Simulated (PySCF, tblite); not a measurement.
**C₃H₈ClFGe: geometry, infrared bands and NMR shifts**

Aim: predict the infrared bands and NMR shifts of C₃H₈ClFGe (`CC[C@H](F)[GeH2][Cl]`).

The runs use tblite 0.8.0 and PySCF 2.14.0, with density-fitted response routines of our own; the level of theory stands in each step. All values are computed, except where a source is named. Atoms are numbered from 0 throughout.

**1. The molecule as given**

14 atoms, charge 0, multiplicity 1; geometry from: force field or distance geometry start.

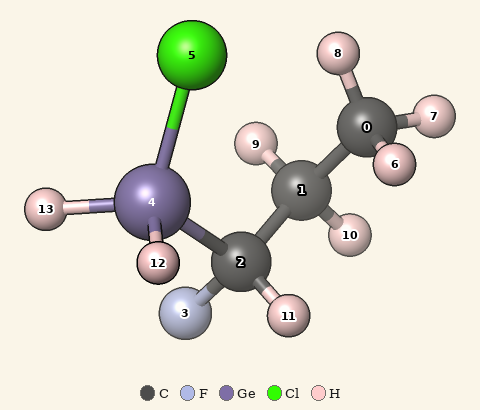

The starting geometry (carbon dark grey, fluorine light blue, germanium purple, chlorine green, hydrogen pink), atoms numbered.

**2. Geometry optimisation with GFN2-xTB**

The job: settings as JSON, then the geometry in Å.

```
{"job": {"kind": "relax", "xc": "GFN2-xTB", "basis": "xTB"}, "charge": 0, "multiplicity": 1}
C     -1.609500     0.370300     0.423100
C     -0.698400    -0.763000     0.704000
C      0.569800    -0.801000    -0.104200
F      1.278200    -1.917200     0.301900
Ge     1.722200     0.722400     0.158100
Cl     0.696400     2.453700     0.946500
H     -1.558500     0.703900    -0.652500
H     -2.649100    -0.028200     0.533700
H     -1.525600     1.229700     1.119900
H     -0.510500    -0.830400     1.826300
H     -1.269800    -1.701600     0.445500
H      0.346800    -0.929100    -1.191400
H      2.240800     1.136600    -1.247100
H      2.966500     0.353500     0.993900
```

The run is started by

```bash
$ OMP_NUM_THREADS=1 python probes_run.py task.json out
```

This one command runs all jobs of the session in turn.

The log of the run:

```text
step      E/eV     max force
  0    -591.46114    2.427
  1    -591.66893    1.050
  2    -591.73231    0.616
  3    -591.77156    0.593
  4    -591.79684    0.456
  5    -591.81673    0.414
  6    -591.83018    0.243
  7    -591.83956    0.301
  8    -591.84849    0.251
  9    -591.85562    0.268
 10    -591.85958    0.172
 11    -591.86194    0.131
 12    -591.86404    0.125
 13    -591.86607    0.127
 14    -591.86773    0.108
 15    -591.86909    0.097
 16    -591.87044    0.116
 17    -591.87180    0.086
 18    -591.87285    0.084
 19    -591.87360    0.073
 20    -591.87435    0.096
 21    -591.87533    0.106
 22    -591.87656    0.114
 23    -591.87793    0.100
 24    -591.87934    0.104
 25    -591.88074    0.127
 26    -591.88205    0.096
 27    -591.88323    0.098
 28    -591.88441    0.112
 29    -591.88592    0.134
 30    -591.88795    0.168
 31    -591.89036    0.145
 32    -591.89301    0.134
 33    -591.89589    0.132
 34    -591.89949    0.185
 35    -591.90463    0.232
 36    -591.91111    0.201
 37    -591.88938    0.818
 38    -591.91730    0.174
 39    -591.91967    0.142
 40    -591.92299    0.309
 41    -591.92618    0.102
 42    -591.92819    0.089
 43    -591.93270    0.122
 44    -591.93366    0.126
 45    -591.93599    0.106
 46    -591.93762    0.097
 47    -591.93927    0.100
 48    -591.94032    0.069
 49    -591.94126    0.097
 50    -591.94234    0.089
 51    -591.94367    0.121
 52    -591.94532    0.099
 53    -591.94668    0.087
 54    -591.94776    0.078
 55    -591.94888    0.129
 56    -591.95001    0.145
 57    -591.95060    0.100
 58    -591.95123    0.083
 59    -591.95152    0.062
 60    -591.95184    0.046
 61    -591.95217    0.048
 62    -591.95254    0.056
 63    -591.95272    0.031
 64    -591.95285    0.027
 65    -591.95296    0.031
 66    -591.95311    0.045
 67    -591.95325    0.041
 68    -591.95336    0.022
 69    -591.95344    0.019
 70    -591.95352    0.027
 71    -591.95362    0.037
 72    -591.95374    0.036
 73    -591.95387    0.028
 74    -591.95402    0.030
 75    -591.95418    0.033
 76    -591.95435    0.037
 77    -591.95453    0.039
 78    -591.95477    0.040
 79    -591.95514    0.059
 80    -591.95575    0.082
 81    -591.95676    0.117
 82    -591.95833    0.143
 83    -591.96050    0.146
 84    -591.96276    0.090
 85    -591.96407    0.083
 86    -591.96470    0.131
 87    -591.96607    0.087
 88    -591.96795    0.091
 89    -591.97113    0.139
 90    -591.97583    0.179
 91    -591.98096    0.170
 92    -591.98467    0.194
 93    -591.98419    0.138
 94    -591.98823    0.122
 95    -591.99006    0.151
 96    -591.99489    0.173
 97    -591.99982    0.131
 98    -592.00398    0.222
 99    -592.00715    0.189
100    -592.01140    0.159
101    -592.01525    0.128
102    -592.01694    0.086
103    -592.01793    0.077
104    -592.01889    0.076
105    -592.01998    0.064
106    -592.02185    0.057
107    -592.02314    0.056
108    -592.02381    0.064
109    -592.02432    0.064
110    -592.02466    0.033
111    -592.02498    0.041
112    -592.02527    0.039
113    -592.02551    0.040
114    -592.02575    0.048
115    -592.02612    0.055
116    -592.02668    0.057
117    -592.02734    0.062
118    -592.02795    0.063
119    -592.02843    0.050
120    -592.02877    0.046
121    -592.02902    0.036
122    -592.02922    0.032
123    -592.02942    0.035
124    -592.02967    0.039
125    -592.02993    0.038
126    -592.03011    0.029
127    -592.03022    0.022
128    -592.03029    0.024
129    -592.03036    0.022
130    -592.03046    0.025
131    -592.03062    0.028
132    -592.03084    0.031
133    -592.03110    0.032
134    -592.03128    0.023
135    -592.03137    0.019
136    -592.03140    0.014
137    -592.03143    0.010
```

The steps of the relaxation: (not every step is listed)

```csv
step,energy from step 0 (eV),largest force (eV/Å)
0,0.0000,2.4271
1,-0.2078,1.0501
2,-0.2712,0.6160
3,-0.3104,0.5931
4,-0.3357,0.4557
5,-0.3556,0.4136
6,-0.3690,0.2429
7,-0.3784,0.3010
8,-0.3873,0.2509
20,-0.4132,0.0961
32,-0.4319,0.1341
44,-0.4725,0.1257
56,-0.4889,0.1455
68,-0.4922,0.0218
80,-0.4946,0.0825
92,-0.5235,0.1939
104,-0.5578,0.0763
116,-0.5655,0.0573
128,-0.5692,0.0240
132,-0.5697,0.0314
133,-0.5700,0.0322
134,-0.5701,0.0234
135,-0.5702,0.0191
136,-0.5703,0.0140
137,-0.5703,0.0095
```

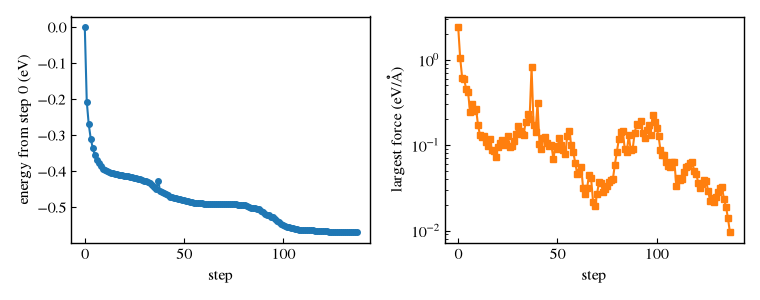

Energy and force, step by step.

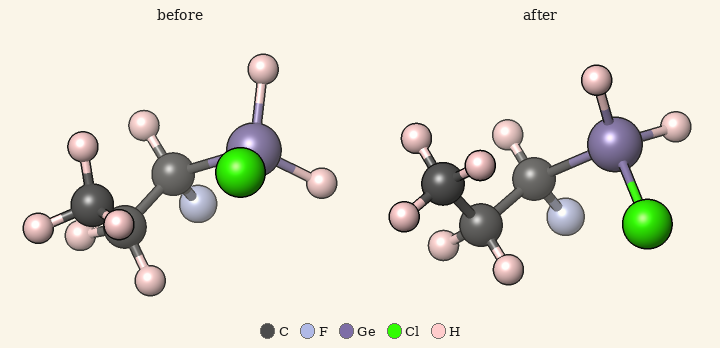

Before and after, at one scale.

Distances of close pairs at the start and the end, largest changes first:

```csv
bond,before (Å),after (Å),change (Å)
C2–Ge4,1.928,2.018,+0.090
Ge4–Cl5,2.161,2.099,-0.063
C1–H9,1.140,1.093,-0.047
C0–C1,1.481,1.521,+0.040
C0–H6,1.127,1.088,-0.039
Ge4–H12,1.554,1.517,-0.037
C1–H10,1.129,1.093,-0.036
Ge4–H13,1.544,1.510,-0.034
```

The final coordinates are the input of the step that follows.

**3. Vibrational analysis with GFN2-xTB**

The job: settings as JSON, then the geometry in Å.

```
{"job": {"kind": "ir", "xc": "GFN2-xTB", "basis": "xTB"}, "charge": 0, "multiplicity": 1}
C     -1.667512     0.313759     0.065338
C     -0.804538    -0.724147     0.766065
C      0.545607    -0.845011     0.085204
F      1.290839    -1.844852     0.702692
Ge     1.723672     0.791578     0.173999
Cl     1.536672     1.697781     2.057769
H     -1.810174     0.052355    -0.981323
H     -2.641555     0.380127     0.542151
H     -1.192738     1.294544     0.114910
H     -0.649718    -0.437220     1.809073
H     -1.298647    -1.699316     0.756416
H      0.423693    -1.174325    -0.952361
H      1.382063     1.828012    -0.880403
H      3.161657     0.366241    -0.001670
```

The log of the run:

```text
mode    cm-1     km/mol
  1      44.4      1.03
  2      86.8      1.02
  3      98.7      1.19
  4     170.9      1.90
  5     219.7      5.10
  6     240.9      8.95
  7     344.5      4.00
  8     375.6     43.47
  9     413.4     14.70
 10     467.1     42.97
 11     525.0     13.21
 12     606.0      3.08
 13     672.0    356.88
 14     803.0    229.32
 15     834.3      2.30
 16     929.7     14.17
 17     996.2     45.49
 18    1032.9     16.10
 19    1096.6      1.82
 20    1126.4      0.59
 21    1203.3     10.54
 22    1244.8     15.09
 23    1273.6      1.65
 24    1333.1      2.33
 25    1410.4      5.90
 26    1484.5      2.13
 27    1490.0      5.01
 28    1493.8      3.88
 29    1851.3    225.41
 30    1938.8    405.09
 31    2904.0     30.60
 32    2962.3     28.40
 33    2977.6     22.14
 34    2994.1     69.52
 35    3028.9     33.07
 36    3050.2     20.63
```

The strongest bands and the atoms that carry them (share of the mass-weighted mode):

```csv
cm⁻¹,km/mol,atoms
376,43.5,"Cl5 66 %, Ge4 28 %"
467,43.0,"F3 32 %, C0 13 %, H13 12 %, H12 12 %"
672,356.9,"H12 47 %, H13 41 %"
803,229.3,"H12 51 %, H13 47 %"
996,45.5,"C2 47 %, F3 24 %"
1851,225.4,"H12 82 %, H13 17 %"
1939,405.1,"H13 82 %, H12 17 %"
2994,69.5,H8 88 %
```

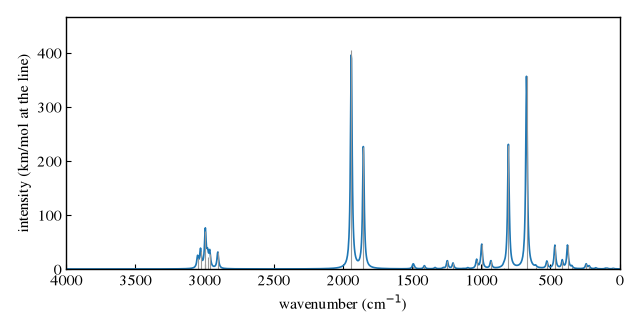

The infrared spectrum from these modes, unscaled. Lines are broadened to a width of 14 cm⁻¹ (Lorentzian).

**4. NMR shieldings: PBE0/pcSseg-1**

The job, as its differences from that of step 3:

```diff
@@ -1,2 +1,2 @@
-{"job": {"kind": "ir", "xc": "GFN2-xTB", "basis": "xTB"}, "charge": 0, "multiplicity": 1}
+{"job": {"kind": "nmr", "xc": "PBE0", "basis": "pcSseg-1"}, "charge": 0, "multiplicity": 1}
 C     -1.667512     0.313759     0.065338
```

Level: GIAO PBE0/pcSseg-1 NMR shielding, non-relativistic, gas phase.

The log of the run:

```text
coarse grid: 54352 points
cycle   1  E = -2755.1941982784  dE = -2.163e-01  |g| = 1.005e+00  |ddm| = 3.295e+00
cycle   2  E = -2755.1270493545  dE =  6.715e-02  |g| = 1.168e+00  |ddm| = 1.295e+00
cycle   3  E = -2755.2916931729  dE = -1.646e-01  |g| = 1.344e-01  |ddm| = 8.390e-01
cycle   4  E = -2755.2940715335  dE = -2.378e-03  |g| = 6.156e-02  |ddm| = 1.131e-01
cycle   5  E = -2755.2946391747  dE = -5.676e-04  |g| = 6.380e-03  |ddm| = 4.170e-02
cycle   6  E = -2755.2946476622  dE = -8.488e-06  |g| = 2.052e-03  |ddm| = 8.292e-03
final grid: 112992 points
cycle   7  E = -2755.2946431097  dE =  1.863e-07  |g| = 2.348e-03  |ddm| = 4.415e-03
cycle   8  E = -2755.2946425867  dE =  5.230e-07  |g| = 2.957e-03  |ddm| = 4.851e-03
cycle   9  E = -2755.2946444700  dE = -1.883e-06  |g| = 2.747e-04  |ddm| = 2.507e-03
cycle  10  E = -2755.2946444794  dE = -9.375e-09  |g| = 2.997e-05  |ddm| = 1.786e-04
cycle  11  E = -2755.2946444795  dE = -1.810e-10  |g| = 5.665e-06  |ddm| = 2.395e-05
converged SCF energy = -2755.2946444795

GIAO shielding tensors (ppm)
atom      isotropic    diamagn.    paramagn.     s11        s22        s33       span
  0 C      175.983     249.636     -73.653    169.727    172.177    186.046     16.319
  1 C      158.098     247.667     -89.569    140.324    162.030    171.938     31.614
  2 C       85.484     246.240    -160.756     45.209     71.387    139.857     94.648
  3 F      394.347     473.804     -79.456    345.071    401.132    436.840     91.769
  4 Ge    1367.484    2755.026   -1387.542   1216.669   1349.594   1536.188    319.519
  5 Cl    1079.086    1148.518     -69.431   1037.163   1082.702   1117.394     80.231
  6 H       31.002      30.718       0.284     26.835     28.407     37.766     10.931
  7 H       30.391      28.738       1.654     25.995     26.942     38.237     12.242
  8 H       30.884      31.134      -0.250     25.143     32.417     35.090      9.947
  9 H       29.332      30.767      -1.435     25.662     29.602     32.733      7.071
 10 H       29.517      29.738      -0.221     24.761     27.856     35.934     11.173
 11 H       26.693      31.062      -4.369     23.973     27.462     28.644      4.671
 12 H       26.170      28.226      -2.056     20.143     20.962     37.405     17.261
 13 H       26.399      27.597      -1.198     19.351     21.636     38.209     18.858
```

Wall time 47 s (1 thread of Arm Neoverse N1, shared host); peak memory 0.76 GiB.

The references, computed at this level on geometries of the same kind, shield at (ppm): ¹H TMS 31.72, ¹³C TMS 186.9, ¹⁹F CFCl3 170.9, ⁷³Ge GeMe4 1331, ³⁵Cl HCl 950. Their shielding less the atom's gives the shift. The references are single molecules in the gas phase, so shifts against H2O, NH3, PH3, H3PO4 or CFCl3 are not on the usual liquid scales and can be off by tens of ppm. Atoms listed in one row are averaged.

```csv
atoms,environment,σ (ppm),δ (ppm)
C2,sp3 CH bonded to F and Ge,85.5,101.4
C1,sp3 CH2,158.1,28.8
C0,methyl carbon,176.0,10.9
H12,"hydrogen on a germanium bonded to C, Cl",26.17,5.55
H13,"hydrogen on a germanium bonded to C, Cl",26.40,5.32
H11,hydrogen on an sp3 CH bonded to F and Ge,26.69,5.02
H9,hydrogen on an sp3 CH2,29.33,2.38
H10,hydrogen on an sp3 CH2,29.52,2.20
"H6, H7, H8",hydrogen on a methyl carbon,30.76,0.96
F3,fluorine on an sp3 carbon,394.3,-223.4
Ge4,"germanium bonded to C, Cl, 2 H",1367,-37
Cl5,chlorine bonded to Ge,1079,-129
```

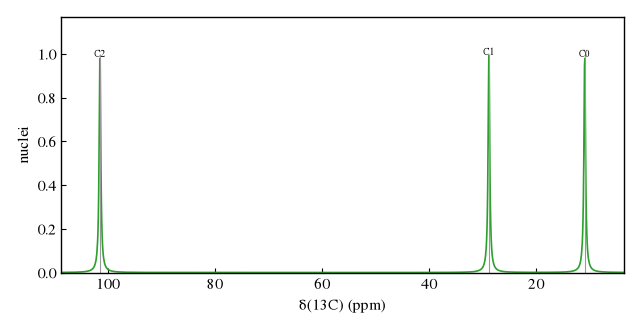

¹³C lines at the computed shifts, without couplings. Lines are broadened to a width of 0.36 ppm (Lorentzian).

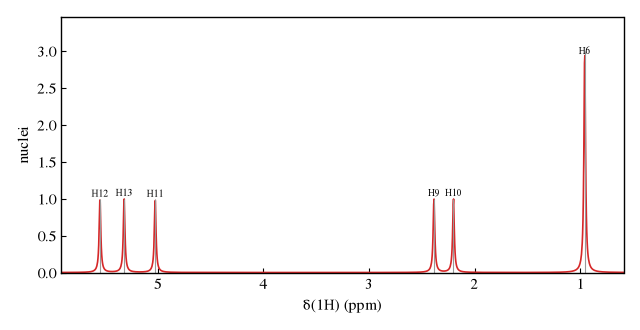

¹H lines at the computed shifts, without couplings. Lines are broadened to a width of 0.02 ppm (Lorentzian).

The run also stored atomic charges by several schemes (e):

```csv
atoms,Mulliken,IAO,Hirshfeld,ESP fit
C0,-0.31,-0.42,-0.11,-0.31
C1,-0.24,-0.26,-0.08,0.00
C2,-0.06,-0.04,-0.01,0.15
F3,-0.33,-0.33,-0.12,-0.27
Ge4,0.45,0.66,0.35,0.21
Cl5,-0.33,-0.31,-0.14,-0.18
```

IAO charges:

C0 -0.42; C1 -0.26; C2 -0.04; F3 -0.33; Ge4 0.66; Cl5 -0.31; H6 0.14; H7 0.15; H8 0.14; H9 0.15; H10 0.15; H11 0.14; H12 -0.10; H13 -0.08

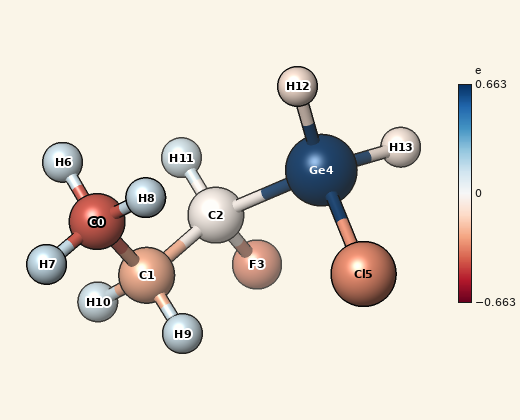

IAO charges, as colours on the atoms.

Mayer bond orders: C0–C1 1.04, C1–C2 1.01, C2–F3 0.82, C2–Ge4 0.87, Ge4–Cl5 0.96.

**5. Summary of results**

| quantity | value |
| --- | --- |
| strongest single infrared mode (GFN2-xTB) | 1939 cm⁻¹, 405 km/mol |
| zero-point energy (GFN2-xTB) | 62.5 kcal/mol |
| ¹³C shifts against TMS (PBE0/pcSseg-1) | 101.4, 28.8, 10.9 ppm |
| ¹H shifts against TMS (PBE0/pcSseg-1, means over atoms taken as alike) | 5.55, 5.32, 5.02, 2.38, 2.20, 0.96 ppm |
| ¹⁹F shifts against CFCl3 (PBE0/pcSseg-1) | -223.4 ppm |
| ⁷³Ge shifts against GeMe4 (PBE0/pcSseg-1) | -37 ppm |
| ³⁵Cl shifts against HCl (PBE0/pcSseg-1) | -129 ppm |

The optimisation took 137 steps and gained 0.570 eV; among the close pairs (by a distance rule), C2–Ge4 changed most, from 1.928 to 2.018 Å. No mode is imaginary among the 36: a minimum at this level. The strongest single mode, at 1939 cm⁻¹, moves mainly H13. GFN2-xTB is a fitted tight-binding method: band positions and strengths are rough. Its intensities can rank the bands wrongly. C2 (sp3 CH bonded to F and Ge) lies farthest downfield among carbon, at 101.4 ppm; pulled downfield by the heteroatom. At PBE0/pcSseg-1: The widest tensor belongs to Ge4: span 320 ppm, with a paramagnetic part of -1388 ppm. Spin-orbit coupling is left out, which matters for shieldings and couplings at and beside the heavy atoms.
